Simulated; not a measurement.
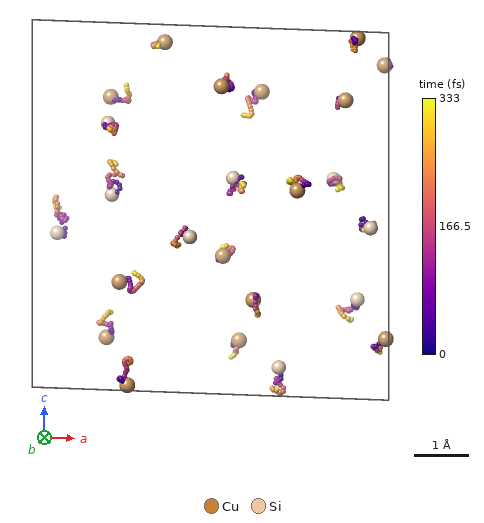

First-principles dynamics of an amorphous cell of composition Cu$_{5}$Si$_{3}$ (24 atoms in the cell), 333 fs long. It starts from the last geometry of an earlier run, with fresh velocities. Dots mark each atom's position at evenly spaced times, coloured by time; spheres stand at the starting positions. Seen along the b axis in the simulation cell.

Method: DFT PBE, scalar-relativistic, plane waves, PAW. Set-up: plane-wave cutoff 420 eV; k-point mesh 1 × 1 × 1; Fermi-Dirac smearing 0.05 eV; volume 0.96 times that of the reference cell; set temperature 300 K; time step 3 fs.

The input:
```yaml
crystal:
  lattice:
    - [6.70174, 0.147256, -0.124175]
    - [0.147256, 6.77207, 0.016602]
    - [-0.124175, 0.016602, 6.899174]
  atoms:
    - { symbol: Cu, position: [0.3722105862, 0.5610175233, 0.9521298771] }
    - { symbol: Cu, position: [0.8790048369, 0.318279085, 0.8119355229] }
    - { symbol: Cu, position: [0.5803313448, 0.9109630373, 0.148158767] }
    - { symbol: Cu, position: [0.7438282971, 0.0193950582, 0.5616514028] }
    - { symbol: Cu, position: [0.2084294183, 0.8292053849, 0.1432047939] }
    - { symbol: Cu, position: [0.5312410593, 0.1220078956, 0.8376276342] }
    - { symbol: Cu, position: [0.6201102388, 0.2807682512, 0.2594157803] }
    - { symbol: Cu, position: [0.9888045469, 0.6459201276, 0.9109878642] }
    - { symbol: Cu, position: [0.2444582187, 0.432048704, 0.2950645726] }
    - { symbol: Cu, position: [0.9132081068, 0.0220408005, 0.9821542968] }
    - { symbol: Cu, position: [0.9918533421, 0.3055459329, 0.1661409067] }
    - { symbol: Cu, position: [0.2206063089, 0.9092384695, 0.7979931137] }
    - { symbol: Cu, position: [0.2666067142, 0.1712137102, 0.014797254] }
    - { symbol: Cu, position: [0.6441669511, 0.7788396442, 0.8267914269] }
    - { symbol: Cu, position: [0.5351395189, 0.6554369952, 0.3761083025] }
    - { symbol: Si, position: [0.8455888955, 0.6621674806, 0.5958861379] }
    - { symbol: Si, position: [0.5639746912, 0.401465677, 0.5891181399] }
    - { symbol: Si, position: [0.2237435492, 0.676443614, 0.5321151491] }
    - { symbol: Si, position: [0.4422751201, 0.0278745357, 0.4244858789] }
    - { symbol: Si, position: [0.2126111051, 0.366568383, 0.7260749532] }
    - { symbol: Si, position: [0.9121689986, 0.710544337, 0.2708561599] }
    - { symbol: Si, position: [0.9495621277, 0.3020791834, 0.4665890134] }
    - { symbol: Si, position: [0.0705579436, 0.9773858207, 0.4226162834] }
    - { symbol: Si, position: [0.6916205311, 0.537502546, 0.0782974396] }
  symmetry: { detect: false }
basis:
  ecutwfc: 420
kpoints:
  mp_grid: { grid: [1, 1, 1], shift: [0.25, 0.25, 0.25] }
hamiltonian:
  xc: pbe
scf:
  occupations: { method: fermi_dirac, width: 0.05 }
  lower_state_search: "off"
  convergence: { dr2_threshold: 1.0e-06 }
output:
  forces: true
  stress: true
md:
  timestep: 3.0
  n_steps: 111
  ensemble: nvt_langevin
  friction: 0.03
  temperature: 300.0
  initial_velocities: maxwell_boltzmann
  seed: 38156
```

Launched with:
```bash
dft run input.yaml --threads 2 --pin off --max-ram 5120MiB --backend cpu --events-out ev --progress --plain --runs-dir out
```

Q: Describe the motion.

A: Root-mean-square distances from the starting positions over the second half, with the common drift of all atoms taken out: Si 0.44 Å, Cu 0.32 Å. Against the typical shortest distance between atoms in the first frame, about 2.3 Å these are large excursions, but over 333 fs one can't yet tell strong vibration from the start of diffusion. Over the second half the temperature averages 351 K (spread ±56 K). The potential energy still changes at the end, so equilibrium isn't shown. The potential energy in the second half lies on average 94.9 meV per atom below the first frame. The first frame is far from relaxed (forces up to 3.7 eV/Å), so much of the motion is the structure settling. The mean pressure there is 6.0 GPa.

Limits of the set-up: the periodic images lie only 6.7 Å apart, so the values are limited by the cell's size.

Cost: 4.1 min on 2 threads of Intel(R) Xeon(R) 6975P-C (Granite Rapids), on a shared host, peak memory 0.72 GiB.
